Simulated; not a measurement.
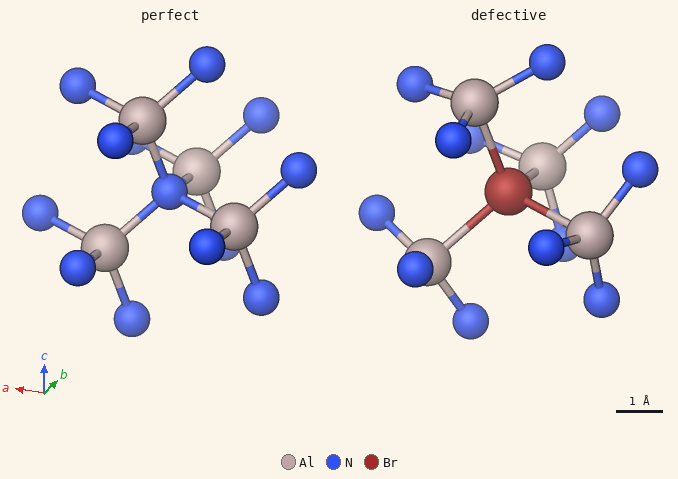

Left: perfect AlN. Right: the same region with one point defect, after relaxing the atoms in a supercell of 64 sites. Style: ball-and-stick. Shown: the atoms within 3.3 Å of one point, from a free direction.

Method: DFT, PBEsol, PAW, plane waves. Settings: plane-wave cutoff 420 eV; k-point mesh 1 × 1 × 1; mesh shifted by (0.25, 0.25, 0.25); collinear spin. Fermi-Dirac smearing of 0.01 eV. A uniform background neutralises the charged cell. The axes drawn are those of the host's conventional cell.

Which defect is it?

A nitrogen atom is replaced by bromine.

The charge state of the cell is +1.

What does the relaxation do around it?

In the host the N atom has 4 Al at 1.90 Å; the Br atom ends with 4 Al at 2.37 to 2.38 Å. Of the host's atoms, an aluminium atom moves furthest from its site, by 0.48 Å. The cell's net moment is 1.00 μB.

Limits of the set-up: the cell is charged, on a uniform background, and energies carry no finite-size correction.

Cost: the PBEsol relaxation behind this (64 atoms in its input) took 58 s on 7 threads of Arm Neoverse V2. Launch command: `dft run in.yaml --threads 7 --pin off --max-ram 13300MiB --runs-dir r --events-out ev --progress --plain`. The machine was shared, so the time is rough. The program was a development build.
